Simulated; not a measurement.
# MoS2 sheet: levels of theory, part 2 of 3

Aim: for MoS2 sheet, compare levels of theory; the runs are relaxing the atoms, single point and relaxing cell and atoms.

DFT PBE, scalar-relativistic, plane waves, PAW, and further levels as typed in the inputs.

**5. Single point: r2SCAN**

It takes the final geometry of step 2.

Contents of input.yaml:

```yaml
crystal:
  lattice:
    - [3.16, 0.0, 0.0]
    - [-1.58, 2.736640276, 0.0]
    - [0.0, 0.0, 19.13]
  atoms:
    - { symbol: S, position: [0.6666666667, 0.3333333333, 0.4178803583] }
    - { symbol: Mo, position: [0.0, 0.0, 0.5000000312] }
    - { symbol: S, position: [0.6666666667, 0.3333333333, 0.5821196106] }
scf:
  occupations: { method: fixed }
  n_extra_bands: 4
output:
  eigenvalues: true
  write_density: true
  write_potential: true
  elf: true
  volumetric_format: npy
kpoints:
  mp_grid: { grid: [12, 12, 1] }
efield:
  axis: 3
  dipole_correction: true
hamiltonian:
  xc: r2scan
```

Launch:

```bash
$ dft run input.yaml --threads 4 --pin off --max-ram 11264MiB --backend cpu --events-out ev --progress --plain --runs-dir out
```

Standard output (excerpt; [...] marks lines left out):

```text
Warning: RAYON_NUM_THREADS=4 ignored (pool sized by the plan → 4); use --threads N
scf.n_extra_bands = 4 over 13 filled bands (N_el = 26.0): the run solves 17 bands
[...]
Pseudopotentials: kind: paw
Pseudopotential: S, paw, valence charge 6, recommended cutoff 500 eV (meta_gga), S.paw
Pseudopotential: Mo, paw, valence charge 14, recommended cutoff 500 eV (meta_gga), Mo.paw
Functional definition: r2SCAN
[...]
Crystal: 3 atoms, lattice volume = 165.432 Å³
Basis set: ecut = 500 eV, 4149 PW (Γ), exchange–correlation on 96×96×576 points (64 copies of the dense FFT grid, shifted against one another)
[...]
WARN: The output density's exchange-correlation potential varies sharply where the density is thin. Do not read a vacuum level from v_tot or v_xc, or from such a field of the output density. On a cell that repeats whose density bears no net charge and no dipole along the vacuum's axis use [...]
Free energy (F): -6782.113094 eV
[...]
E sigma→0 (E₀):  -6782.113094 eV
Fermi energy:    -0.882439 eV
Dipole field:    D = -0.000017 V/Å  (p = -0.000016 e·Å, saw-weighted, corrected)
Work function:   Φ+ = 6.1366 eV   Φ− = 6.1362 eV
Levels:          The Fermi level and band energies are counted from a zero that moves with the ramp; work functions are not
[...]
--- Band table (eV; the first three rows and the last of 19) ---
  k-point 0: bands = ["-63.6909", "-37.0982", "-36.8587", "-36.8587", "-15.6945", "-14.3373", "-6.7612", "-3.5726", "-3.5726", "-2.8431", "-2.4222", "-2.4222", "-0.9427", "2.1220", "2.1220", "2.3323", "2.3323"]
[...]
```

Run time: 4.7 s. Hardware: 4 threads of Arm Neoverse V1, shared host; peak memory 0.68 GiB.

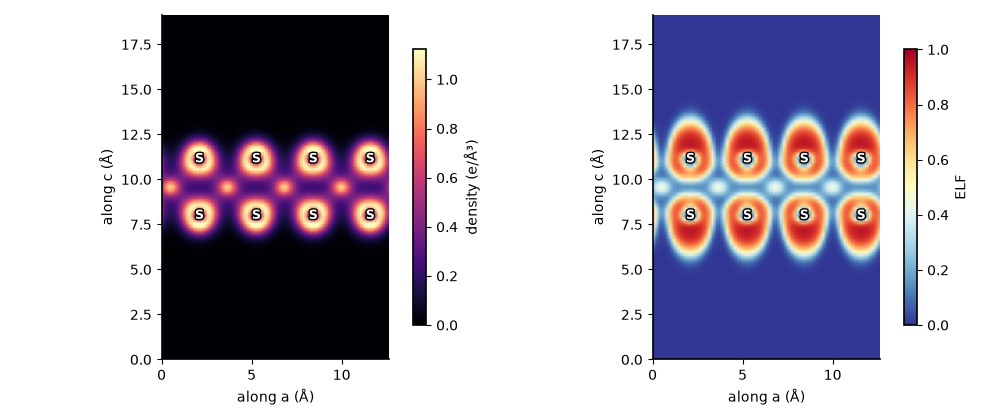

Density (left) and ELF (right) in a lattice plane of the grid's cell (edges 3.16 and 19.13 Å, at 0.333 of the third edge), which holds S. Only atoms in the plane are labelled. Both are smooth fields of the valence electrons: close to the nuclei they are not physical.

Maxima of ELF outside the ion cores: 0.95 beside S, off the lines to its neighbours, 0.9 Å from S; 0.87 on the S–Mo line, 0.8 Å from S; 0.48 between the atoms, 1.7 Å from Mo.

**6. Single point: PBE with spin-orbit coupling**

It takes the final geometry of step 2.

Changes to input.yaml since step 5:

```diff
@@ -14,6 +14,2 @@
   eigenvalues: true
-  write_density: true
-  write_potential: true
-  elf: true
-  volumetric_format: npy
 kpoints:
@@ -24,2 +20,6 @@
 hamiltonian:
-  xc: r2scan
+  xc: pbe
+  pseudopotentials: { kind: paw_fr }
+magnetization:
+  noncollinear: true
+  spin_orbit: true
```

Launch:

```bash
$ dft run input.yaml --threads 4 --pin off --max-ram 11264MiB --backend cpu --events-out ev --progress --plain --runs-dir out
```

Standard output (excerpt; [...] marks lines left out):

```text
Warning: RAYON_NUM_THREADS=4 ignored (pool sized by the plan → 4); use --threads N
scf.n_extra_bands = 4 over 26 filled bands (N_el = 26.0): the run solves 30 bands
[...]
Pseudopotentials: kind: paw_fr
Pseudopotential: S, paw_fr, valence charge 6, recommended cutoff 420 eV (normal), S.paw#standard-fr
Pseudopotential: Mo, paw_fr, valence charge 14, recommended cutoff 420 eV (normal), Mo.paw#standard-fr
Functional definition: PBE
[...]
  site 1: m = (+0.0000, +0.0000, +0.0000) μB, |m| = 0.0000 μB  (R = 0.99 Å)
  site 2: m = (+0.0000, +0.0000, +0.0000) μB, |m| = 0.0000 μB  (R = 0.99 Å)
Free energy (F): -6763.989040 eV
[...]
E sigma→0 (E₀):  -6763.989040 eV
Fermi energy:    -0.615319 eV
Dipole field:    D = -0.000005 V/Å  (p = -0.000005 e·Å, saw-weighted, corrected)
Work function:   Φ+ = 5.8448 eV   Φ− = 5.8447 eV
Levels:          The Fermi level and band energies are counted from a zero that moves with the ramp; work functions are not
[...]
--- Band table (eV; the first three rows and the last of 19) ---
[...]
```

It took 9.3 s on 4 threads of Arm Neoverse V1, shared host; peak memory 0.83 GiB.

**7. Relaxing cell and atoms: PBE, no spin**

It takes the final geometry of step 2.

Changes to input.yaml since step 6:

```diff
@@ -13,13 +13,11 @@
 output:
-  eigenvalues: true
+  forces: true
+  stress: true
 kpoints:
   mp_grid: { grid: [12, 12, 1] }
-efield:
-  axis: 3
-  dipole_correction: true
 hamiltonian:
   xc: pbe
-  pseudopotentials: { kind: paw_fr }
-magnetization:
-  noncollinear: true
-  spin_orbit: true
+relax:
+  f_tol: 0.005
+  max_steps: 120
+  cell: { fix: [c, alpha, beta] }
```

Launch:

```bash
$ dft run input.yaml --threads 4 --pin off --max-ram 11264MiB --backend cpu --events-out ev --progress --plain --runs-dir out
```

Standard output:

```text
Warning: the atoms were moved onto the symmetric positions of the space group found under crystal.symmetry.tolerance 1.0e-5 (fractional; no operation is sought that the atoms, as they stand in a round, miss by more than twice it, and no atom is moved by as much as it), and the run uses the moved positions. Before a round's move an operation carried an atom to 1.19e-6 Å from where it should land, the largest such distance. Atom 1 (counting from 0) moved farthest, by 5.97e-7 Å; the longest move in fractions of the cell, of whichever atom, is 3.1e-3 of the tolerance, in 1 round. To run the atoms as typed, lower crystal.symmetry.tolerance until the operations that they miss are no longer found, or set crystal.symmetry.detect: false (a key that needs symmetry detection or time reversal refuses this as the deck is read). The positions used, in the order of the run's atom list: position: [0.6666666666666666, 0.3333333333333333, 0.41788037385]; position: [-2.2615654205805955e-17, 0.0, 0.5]; position: [0.6666666666666666, 0.3333333333333333, 0.58211962615]; The lattice was moved too: crystal.lattice keeps the space group found at crystal.symmetry.tolerance 1.0e-5 only nearly: the operation that it misses by the most changes a squared length by the fraction 2.61e-11. The run uses the lattice that is a stretch of the typed one, with no rotation, onto the one that keeps every operation to a double's rounding (on a very oblique basis the stretch itself rounds by more); the deck's lattice vector that moved farthest moved by 2.38e-11 Å. To run the lattice as typed, set crystal.symmetry.detect: false, as for the atoms. crystal.lattice made exact, in Å and degrees: [[3.160000000023772, 0.0, 0.0], [-1.580000000011886, 2.736640275979413, 0.0], [0.0, 0.0, 19.13]]. Pasted over the deck's crystal.lattice, beside positions in fractional coordinates, it runs the same cell (given as lengths and angles, that cell in the form's own orientation, a rigid turn of the misfit's size from the one run here, for which a checkpoint.post_process_only pass over this run's state can be refused: where this run relaxes nothing, give such a pass this deck's own crystal.lattice, as typed; behind a relaxation, as crystal.lattice, the state's own cell, identity.cell in its checkpoint.json), and a matrix so pasted ends this notice, except on a very skew basis of the lattice, where the rounding of the pasted numbers themselves can read as a misfit: the cell is then moved again, and that move is told again. The lattice as run is in this notice's lattice.as_run_ang field (Run.prep()["deck_notices"] in Python, the deck_notice line of an events file, deck_notices of dft run --dry-run=json, or deck_notices in record.json in the deck's checkpoint.write directory).
Warning: RAYON_NUM_THREADS=4 ignored (pool sized by the plan → 4); use --threads N
scf.n_extra_bands = 4 over 13 filled bands (N_el = 26.0): the run solves 17 bands
Engine: dft, aarch64-unknown-linux-gnu
Pseudopotentials: kind: paw
Pseudopotential: S, paw, valence charge 6, recommended cutoff 420 eV (normal), S.paw
Pseudopotential: Mo, paw, valence charge 14, recommended cutoff 420 eV (normal), Mo.paw
Functional definition: PBE
  parameter kappa = 0.804
  parameter beta = 0.06672455060314922
  exchange = pbe_x(kappa = kappa, mu = beta*pi^2/3)
  correlation = pbe_c(beta = beta)
Crystal: 3 atoms, lattice volume = 165.432 Å³
Basis set: ecut = 420 eV, 3195 PW (Γ), exchange–correlation on 48×48×256 points (8 copies of the dense FFT grid, shifted against one another)
Bands: 17, of which v1, the nominal top of the filled ones, is band 13 counted from 1 (12 counted from 0)
Symmetry: 12 space group operations
Space group: P-6m2 (ITA 187), of the structure as read, at distance tolerance 5.5e-5 Å
k-points: 19 of 144 (time reversal used)
Non-local potential: S, projectors of the file, l = 0: 2, l = 1: 2, l = 2: 2
Non-local potential: Mo, projectors of the file, l = 0: 3, l = 1: 2, l = 2: 2, l = 3: 1
PAW form: soft (Blöchl's): semilocal exchange-correlation on the pseudo side does not see the compensation charge
PAW one-centre angular grid: S, 110 points (default); XC on 64 Gauss nodes
PAW one-centre angular grid: Mo, 590 points (default); XC on 64 Gauss nodes
Initial density: superposition of atomic densities (neutral atoms: chi_scale 0, normalization atom), corrected by the library's trained network
Initial wavefunctions: pseudopotential atomic-orbital guess
Functional: x = pbe(κ = 0.804, μ = 0.2195149727645171), c = pbe(β = 0.06672455060314922)
SCF iter   1: F=—  HF=-6762.802426 eV  |F-HF|=—  |Δ(HF+E_count)|=         —  Δρ=3.15e-3  dr2=5.63e-3  ethr=1.77e-3  ⟨swp⟩=5.9  Hψ=1704  notcnv=0  defer=31
preconditioner: auto → none  [insulator: Δε(μ)=1.765 eV  Ē_g=8.075 eV  n_scr=12 (ndim 8)  ℏωp=12.2 eV  f_vac=0.649  ε∞_Penn≈3.3]
SCF iter   2: F=—  HF=-6762.809056 eV  |F-HF|=—  |Δ(HF+E_count)|=   6.63e-3  Δρ=2.08e-3  dr2=1.07e-2  ethr=2.17e-5  ⟨swp⟩=3.4  Hψ=878  notcnv=0  defer=38
SCF iter   3: F=—  HF=-6762.810283 eV  |F-HF|=—  |Δ(HF+E_count)|=   1.23e-3  Δρ=1.73e-3  dr2=9.43e-3  ethr=2.17e-5  ⟨swp⟩=3.0  Hψ=528  notcnv=0  defer=38
SCF iter   4: F=—  HF=-6762.810286 eV  |F-HF|=—  |Δ(HF+E_count)|=   3.05e-6  Δρ=6.29e-4  dr2=5.18e-4  ethr=2.17e-5  ⟨swp⟩=2.1  Hψ=406  notcnv=0  defer=38
SCF iter   5: F=—  HF=-6762.810546 eV  |F-HF|=—  |Δ(HF+E_count)|=   2.60e-4  Δρ=7.47e-5  dr2=5.65e-6  ethr=1.99e-6  ⟨swp⟩=2.6  Hψ=506  notcnv=0  defer=38
SCF iter   6: F=—  HF=-6762.810534 eV  |F-HF|=—  |Δ(HF+E_count)|=   1.19e-5  Δρ=1.01e-5  dr2=1.10e-7  ethr=2.17e-8  ⟨swp⟩=2.4  Hψ=570  notcnv=0  defer=32
SCF iter   7: F=-6762.810534 eV  HF=-6762.810534 eV  |F-HF|=2.55e-8  |Δ(HF+E_count)|=   1.64e-7  Δρ=1.85e-6  dr2=5.86e-9  ethr=3.85e-10  ⟨swp⟩=5.8  Hψ=1330  notcnv=0
SCF 1 converged in 7 iterations: F = -6762.810534 eV  dr2 = 5.86e-9
relax step   1: F+E_penalty+E_count = -6762.81053442 eV  Δ(F+E_penalty+E_count) = +0.000e0 eV  max|allowed force component| = 1.402e-4 eV/Å  Δτ_max = 0.0000 Å  P = +0.457 GPa  Ω = 165.432 Å³  fix = [c, alpha, beta]  reactions: c +0.000 GPa  (7 SCF iters, dr2 threshold 1.00e-7 eV, accepted)
Crystal: 3 atoms, lattice volume = 169.761 Å³
Basis set: ecut = 420 eV, 3375 PW (Γ), exchange–correlation on 48×48×256 points (8 copies of the dense FFT grid, shifted against one another)
Initial density: handed on by an earlier stage of this run
Initial wavefunctions: those handed on with the density
iter 1 solved again at ethr=1.72e-5 eV; its pass at ethr=3.10e-3 eV (dr2=4.48e-3 eV) is discarded
SCF iter   1: F=—  HF=-6762.813389 eV  |F-HF|=—  |Δ(HF+E_count)|=         —  Δρ=1.26e-3  dr2=4.14e-3  ethr=1.72e-5  ⟨swp⟩=2.9  Hψ=1917  notcnv=0  defer=38
preconditioner: auto → none  [insulator: Δε(μ)=1.504 eV  Ē_g=8.002 eV  n_scr=12 (ndim 8)  ℏωp=12.1 eV  f_vac=0.651  ε∞_Penn≈3.3]
SCF iter   2: F=—  HF=-6762.812780 eV  |F-HF|=—  |Δ(HF+E_count)|=   6.09e-4  Δρ=7.82e-4  dr2=2.89e-3  ethr=1.59e-5  ⟨swp⟩=2.8  Hψ=518  notcnv=0  defer=38
SCF iter   3: F=—  HF=-6762.812801 eV  |F-HF|=—  |Δ(HF+E_count)|=   2.12e-5  Δρ=8.18e-4  dr2=3.02e-3  ethr=1.11e-5  ⟨swp⟩=2.9  Hψ=521  notcnv=0  defer=38
SCF iter   4: F=—  HF=-6762.812414 eV  |F-HF|=—  |Δ(HF+E_count)|=   3.87e-4  Δρ=3.12e-4  dr2=2.62e-4  ethr=1.11e-5  ⟨swp⟩=2.0  Hψ=363  notcnv=0  defer=38
SCF iter   5: F=—  HF=-6762.812370 eV  |F-HF|=—  |Δ(HF+E_count)|=   4.39e-5  Δρ=6.98e-5  dr2=8.11e-6  ethr=1.01e-6  ⟨swp⟩=2.6  Hψ=479  notcnv=0  defer=7
SCF iter   6: F=—  HF=-6762.812370 eV  |F-HF|=—  |Δ(HF+E_count)|=   1.74e-7  Δρ=1.43e-5  dr2=7.62e-7  ethr=3.12e-8  ⟨swp⟩=2.3  Hψ=528  notcnv=0  defer=8
SCF iter   7: F=-6762.812370 eV  HF=-6762.812370 eV  |F-HF|=7.54e-9  |Δ(HF+E_count)|=   4.43e-8  Δρ=2.64e-6  dr2=1.06e-8  ethr=1.15e-9  ⟨swp⟩=5.2  Hψ=1224  notcnv=0
SCF 2 converged in 7 iterations: F = -6762.812370 eV  dr2 = 1.06e-8
relax step   2: F+E_penalty+E_count = -6762.81237034 eV  Δ(F+E_penalty+E_count) = -1.836e-3 eV  max|allowed force component| = 1.452e-1 eV/Å  Δτ_max = 0.0214 Å  P = -0.052 GPa  Ω = 169.761 Å³  energy of the carried Pulay correction = -1.529e-4 eV  fix = [c, alpha, beta]  reactions: c +0.425 GPa  (7 SCF iters, dr2 threshold 3.00e-7 eV, accepted)
Crystal: 3 atoms, lattice volume = 168.072 Å³
Basis set: ecut = 420 eV, 3315 PW (Γ), exchange–correlation on 48×48×256 points (8 copies of the dense FFT grid, shifted against one another)
iter 1 solved again at ethr=3.14e-6 eV; its pass at ethr=3.10e-3 eV (dr2=8.16e-4 eV) is discarded
SCF iter   1: F=—  HF=-6762.816139 eV  |F-HF|=—  |Δ(HF+E_count)|=         —  Δρ=6.62e-4  dr2=7.87e-4  ethr=3.14e-6  ⟨swp⟩=2.4  Hψ=1863  notcnv=0  defer=37
preconditioner: auto → none  [insulator: Δε(μ)=1.650 eV  Ē_g=8.022 eV  n_scr=12 (ndim 8)  ℏωp=12.2 eV  f_vac=0.649  ε∞_Penn≈3.3]
SCF iter   2: F=—  HF=-6762.815953 eV  |F-HF|=—  |Δ(HF+E_count)|=   1.86e-4  Δρ=2.83e-4  dr2=8.31e-5  ethr=3.03e-6  ⟨swp⟩=2.0  Hψ=494  notcnv=0  defer=38
SCF iter   3: F=—  HF=-6762.815920 eV  |F-HF|=—  |Δ(HF+E_count)|=   3.27e-5  Δρ=1.52e-4  dr2=4.01e-5  ethr=3.20e-7  ⟨swp⟩=2.4  Hψ=512  notcnv=0  defer=27
SCF iter   4: F=—  HF=-6762.815944 eV  |F-HF|=—  |Δ(HF+E_count)|=   2.42e-5  Δρ=1.88e-4  dr2=2.01e-4  ethr=1.54e-7  ⟨swp⟩=2.5  Hψ=577  notcnv=0  defer=27  recentre
SCF iter   5: F=—  HF=-6762.815917 eV  |F-HF|=—  |Δ(HF+E_count)|=   2.75e-5  Δρ=1.99e-5  dr2=3.76e-7  ethr=1.54e-7  ⟨swp⟩=2.0  Hψ=453  notcnv=0  defer=27
SCF iter   6: F=-6762.815917 eV  HF=-6762.815917 eV  |F-HF|=2.22e-10  |Δ(HF+E_count)|=   7.24e-9  Δρ=2.98e-6  dr2=7.72e-9  ethr=1.15e-9  ⟨swp⟩=5.9  Hψ=1329  notcnv=0
SCF 3 converged in 6 iterations: F = -6762.815917 eV  dr2 = 7.72e-9
relax step   3: F+E_penalty+E_count = -6762.81591654 eV  Δ(F+E_penalty+E_count) = -3.546e-3 eV  max|allowed force component| = 8.001e-3 eV/Å  Δτ_max = 0.0134 Å  P = -0.021 GPa  Ω = 168.072 Å³  energy of the carried Pulay correction = -9.371e-5 eV  fix = [c, alpha, beta]  reactions: c -0.024 GPa  (6 SCF iters, dr2 threshold 3.00e-7 eV, accepted)
Crystal: 3 atoms, lattice volume = 168.026 Å³
iter 1 solved again at ethr=7.64e-9 eV; its pass at ethr=3.10e-3 eV (dr2=1.99e-6 eV) is discarded
SCF iter   1: F=—  HF=-6762.815938 eV  |F-HF|=—  |Δ(HF+E_count)|=         —  Δρ=1.89e-5  dr2=1.80e-6  ethr=7.64e-9  ⟨swp⟩=2.9  Hψ=1715  notcnv=0  defer=3
preconditioner: auto → none  [insulator: Δε(μ)=1.656 eV  Ē_g=8.020 eV  n_scr=12 (ndim 8)  ℏωp=12.2 eV  f_vac=0.650  ε∞_Penn≈3.3]
SCF iter   2: F=—  HF=-6762.815924 eV  |F-HF|=—  |Δ(HF+E_count)|=   1.34e-5  Δρ=3.65e-5  dr2=7.72e-6  ethr=6.92e-9  ⟨swp⟩=3.0  Hψ=663  notcnv=0  defer=3
SCF iter   3: F=—  HF=-6762.815923 eV  |F-HF|=—  |Δ(HF+E_count)|=   1.04e-6  Δρ=8.24e-6  dr2=2.23e-7  ethr=6.92e-9  ⟨swp⟩=2.0  Hψ=453  notcnv=0  defer=3
SCF iter   4: F=—  HF=-6762.815923 eV  |F-HF|=—  |Δ(HF+E_count)|=   2.43e-8  Δρ=2.18e-6  dr2=5.76e-9  ethr=8.56e-10  ⟨swp⟩=2.3  Hψ=400  notcnv=0  defer=3
SCF iter   5: F=-6762.815923 eV  HF=-6762.815923 eV  |F-HF|=1.67e-10  |Δ(HF+E_count)|=  8.29e-10  Δρ=5.93e-7  dr2=2.36e-10  ethr=1.54e-11  ⟨swp⟩=5.6  Hψ=1320  notcnv=0
SCF 4 converged in 5 iterations: F = -6762.815923 eV  dr2 = 2.36e-10
relax step   4: F+E_penalty+E_count = -6762.81592340 eV  Δ(F+E_penalty+E_count) = -6.865e-6 eV  max|allowed force component| = 3.799e-4 eV/Å  Δτ_max = 0.0003 Å  P = -0.001 GPa  Ω = 168.026 Å³  energy of the carried Pulay correction = -9.208e-5 eV  fix = [c, alpha, beta]  reactions: c -0.001 GPa  (5 SCF iters, dr2 threshold 4.00e-9 eV, accepted)
Initial wavefunctions: pseudopotential atomic-orbital guess (no wavefunctions were taken with the density)
iter 1 solved again at ethr=1.43e-7 eV; its pass at ethr=3.10e-3 eV (dr2=3.72e-5 eV) is discarded
SCF iter   1: F=—  HF=-6762.815849 eV  |F-HF|=—  |Δ(HF+E_count)|=         —  Δρ=3.49e-5  dr2=7.42e-8  ethr=1.43e-7  ⟨swp⟩=4.8  Hψ=2890  notcnv=0  defer=38
SCF iter   2: F=—  HF=-6762.815947 eV  |F-HF|=—  |Δ(HF+E_count)|=   9.81e-5  Δρ=1.74e-5  dr2=1.96e-8  ethr=2.85e-10  ⟨swp⟩=3.4  Hψ=734  notcnv=0  defer=38
SCF iter   3: F=—  HF=-6762.816015 eV  |F-HF|=—  |Δ(HF+E_count)|=   6.88e-5  Δρ=5.55e-6  dr2=1.59e-7  ethr=7.52e-11  ⟨swp⟩=3.7  Hψ=672  notcnv=0  defer=38  recentre
SCF iter   4: F=—  HF=-6762.816017 eV  |F-HF|=—  |Δ(HF+E_count)|=   1.14e-6  Δρ=1.24e-6  dr2=3.86e-10  ethr=7.52e-11  ⟨swp⟩=3.0  Hψ=678  notcnv=0  defer=38
SCF iter   5: F=—  HF=-6762.816018 eV  |F-HF|=—  |Δ(HF+E_count)|=   1.35e-6  Δρ=2.34e-7  dr2=1.75e-10  ethr=1.49e-12  ⟨swp⟩=3.8  Hψ=730  notcnv=0  defer=38
SCF iter   6: F=-6762.816018 eV  HF=-6762.816018 eV  |F-HF|=1.70e-8  |Δ(HF+E_count)|=   6.56e-8  Δρ=8.97e-8  dr2=8.64e-12  ethr=1.00e-12  ⟨swp⟩=6.3  Hψ=1909  notcnv=0
SCF 5 converged in 6 iterations: F = -6762.816018 eV  dr2 = 8.64e-12
relax step   5: F+E_penalty+E_count = -6762.81601806 eV  Δ(F+E_penalty+E_count) = -9.466e-5 eV  max|allowed force component| = 4.244e-4 eV/Å  Δτ_max = 0.0000 Å  P = -0.001 GPa  Ω = 168.026 Å³  fix = [c, alpha, beta]  reactions: c -0.001 GPa  stress off target by 8.42e-4 GPa on what of the cell is left free  SCF on the basis re-selected at this cell (its energy is not comparable with the rows above)  (6 SCF iters)
basis re-selected at this cell: Δ(F+E_penalty+E_count) = -9.466e-5 eV, ΔP = -0.000 GPa vs the last step (what re-selecting the basis moved, of the pressure what is left beyond the Pulay correction that the steps carried, after the strain that the cell walked since its last selection, with what the two solves' SCF thresholds leave and, on support functions, any second-order correction that the steps lacked; it is no measure of the basis error at this ecutwfc). This SCF's stress stands 8.42e-4 GPa from its target on what of the cell is left free (relax.cell.stress_tol is 5.00e-2 GPa) and its largest allowed force component is 4.24e-4 eV/Å (relax.f_tol is 5.00e-3 eV/Å): within both
SCF converged after 6 iterations
Free energy (F): -6762.816018 eV
Harris-Foulkes:  -6762.816018 eV  (|F-HF|=1.70e-8)
Internal energy: -6762.816018 eV  (E = F + TS)
E sigma→0 (E₀):  -6762.816018 eV
Fermi energy:    -0.781615 eV
--- Per-component energies (eV) ---
  E_band       = -441.924605
  E_kinetic    = 654.894931
  E_local      = -15006.866130  (includes V_loc(G=0)·N_el)
  E_nonlocal   = 199.061513
  E_hartree    = 7134.298337
  E_xc         = -378.034701
  E_vxc        = -404.343614  (∫ρ·V_xc dr)
  E_paw        = -4401.470710  (= ΣΔE_a)
  E_vpaw       = -153.267963  (= ΣTr[D̂ρ^β])
  E_aug_tail   = 0.000043  (compensation charges beyond the density's cutoff)
  E_ewald      = 5035.300700
  E_smearing   = -0.000000  (= −TS)
  E_closure    = 0.000000  (closes the sum)
  Σ components = -6762.816018   (vs F -6762.816018, Δ=0.00e0)
--- Forces (eV/Å), atoms counted from 1 ---
  atom   1  S     -0.00000000     0.00000000     0.00042442
  atom   2  Mo    -0.00000000     0.00000000     0.00000000
  atom   3  S     -0.00000000     0.00000000    -0.00042442
  max |Σ_I F_I| component: 1.53e-16 eV/Å
--- Stress (GPa, compression-positive) ---
       -0.000842       0.000000       0.000000
        0.000000      -0.000842       0.000000
        0.000000       0.000000      -0.001229
  P = ⅓ Tr σ = -0.0010 GPa (-0.010 kbar)
--- Relaxed structure (4 steps of the walk, 4 accepted, 1 SCFs on fresh bases) ---
  F+E_penalty+E_count = -6762.81601806 eV   max|allowed force component| = 4.244e-4 eV/Å   (the final SCF, on the basis selected at the relaxed cell)
  cell:  # Å, volume = 168.0259 Å³
    - [3.1846759873426422, 1.4781768027305382e-34, 0.0]
    - [-1.5923379936713211, 2.758010307861017, 0.0]
    - [0.0, 0.0, 19.13]
  atoms:
    - { symbol: S, position: [0.6666666666666667, 0.33333333333333337, 0.41831102462980824] }
    - { symbol: Mo, position: [-2.2615654205805958e-17, -6.056220570166402e-33, 0.5] }
    - { symbol: S, position: [0.6666666666666667, 0.33333333333333337, 0.5816889753701917] }
```

It took 5 s on 4 threads of Arm Neoverse V1, shared host; peak memory 0.42 GiB.

Relaxation path:

| step | energy from step 1 (eV/cell) | largest force component (eV/Å) | pressure (GPa) | volume (Å³) |
| --- | --- | --- | --- | --- |
| 1 | 0.0000 | 0.0001 | 0.46 | 165.43 |
| 2 | -0.0018 | 0.1452 | -0.05 | 169.76 |
| 3 | -0.0054 | 0.0080 | -0.02 | 168.07 |
| 4 | -0.0054 | 0.0004 | 0.00 | 168.03 |
| 5 | -0.0055 | 0.0004 | 0.00 | 168.03 |

Step 1 is the start. Step 5 repeats the geometry before it on a plane-wave basis chosen anew for that cell, so its energy need not be comparable with the rows above.

|  | before | after | change |
| --- | --- | --- | --- |
| a (Å) | 3.160 | 3.185 | +0.8 % |
| b (Å) | 3.160 | 3.185 | +0.8 % |
| shortest distance (Å) | 2.408 | 2.413 | +0.2 % |
| space group (0.01 Å) | P-6m2 | P-6m2 | same |

The run keeps the 12 symmetry operations of the start, so it could not have lowered the symmetry.

(Part 2 of 3 ends here.)
